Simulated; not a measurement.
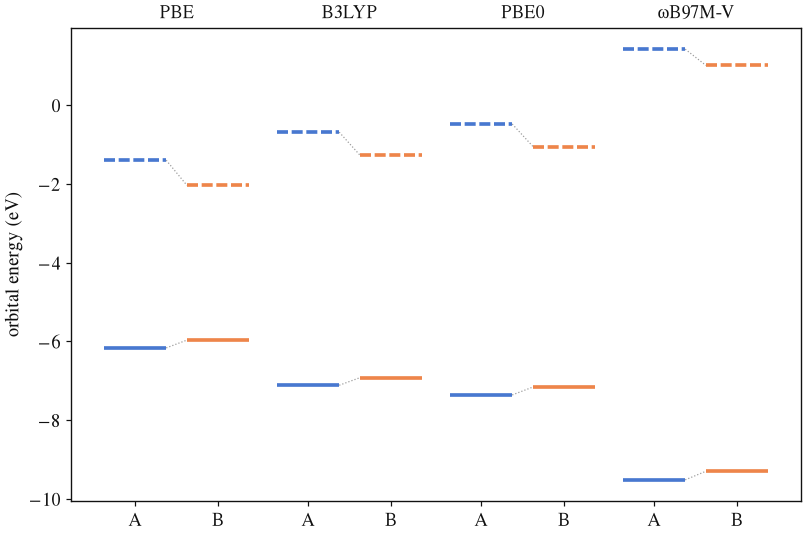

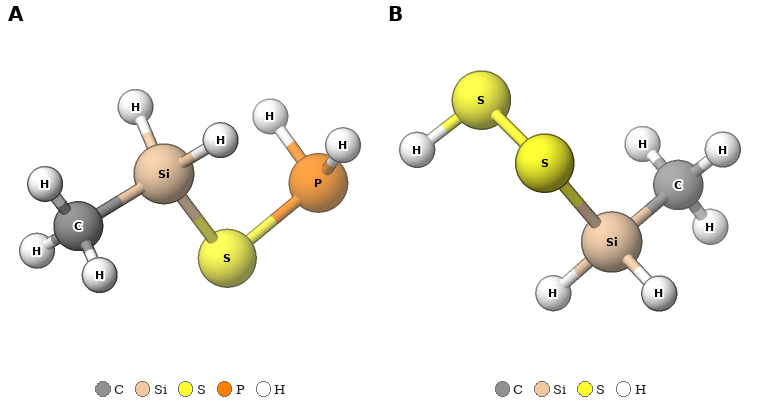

One change: A, CH₇PSSi (SMILES C[SiH2]SP), becomes B, CH₆S₂Si (SMILES C[SiH2]SS). PH₂ on S is replaced by SH. HOMO (solid) and LUMO (dashed) computed in def2-TZVPP at PBE0-D4/def2-TZVP geometries, both minima by their frequencies, gas phase. Empty levels above zero depend strongly on the basis.

Question: What does the change do to HOMO and LUMO?

Answer: PBE: the HOMO rises by 0.20 eV, the LUMO falls by 0.64 eV, and the separation goes from 4.77 to 3.93 eV. B3LYP: the HOMO rises by 0.19 eV, the LUMO falls by 0.59 eV, and the separation goes from 6.43 to 5.65 eV. PBE0: the HOMO rises by 0.20 eV, the LUMO falls by 0.57 eV, and the separation goes from 6.88 to 6.11 eV. ωB97M-V: the HOMO rises by 0.22 eV, the LUMO falls by 0.41 eV, and the separation goes from 10.94 to 10.31 eV.

Question: Do the functionals agree on the effect?

Answer: They agree on the direction for both levels; the HOMO shift lies between 0.19 and 0.22 eV and the LUMO shift between −0.64 and −0.41 eV, while the separations themselves differ by up to 6.4 eV between functionals.

Caveats: one conformer of each flexible molecule.
